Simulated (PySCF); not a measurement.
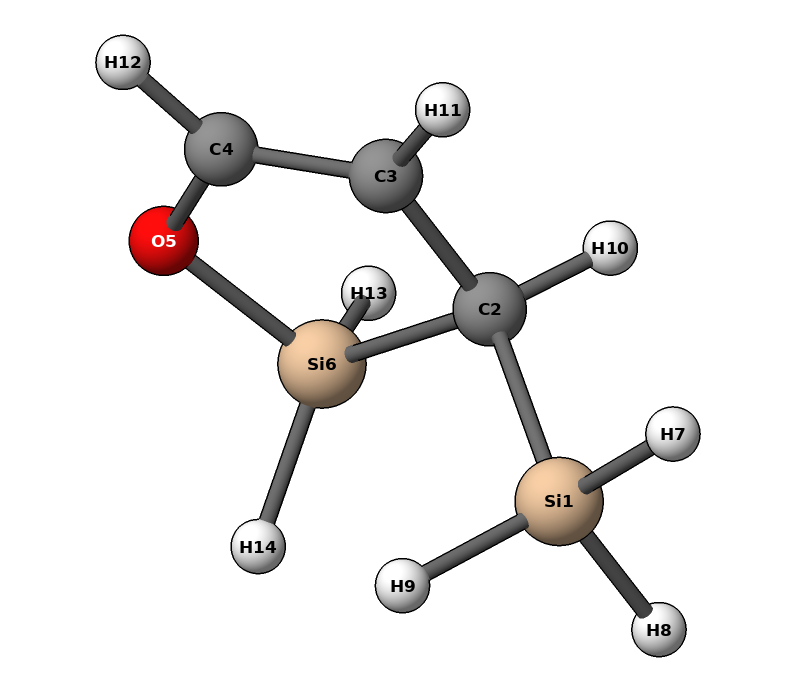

The questions are on isotropic NMR shieldings of the Si atoms. Computed geometry: GFN2-xTB optimisation. No frequency run is at hand to confirm it as a minimum. Level of theory: GIAO PBE0/pcSseg-1 NMR shielding, non-relativistic, gas phase (PySCF 2.14.0).

Give the isotropic NMR shieldings of the Si atoms atom by atom.

| atom | σ (ppm) |
| --- | --- |
| Si1 | 419.0 |
| Si6 | 345.3 |

The geometry is semi-empirical. Around Si such bond lengths and angles can be off by a tenth of an ångström or more and by several degrees, and values that hang on the shape move with them.

Run time: the PBE0/pcSseg-1 NMR shielding run behind this (14 atoms in its input) took 34 s (wall time) on one thread of Arm Neoverse N1, with a peak memory of 0.72 GiB. The host was shared with other jobs, which can slow a run.
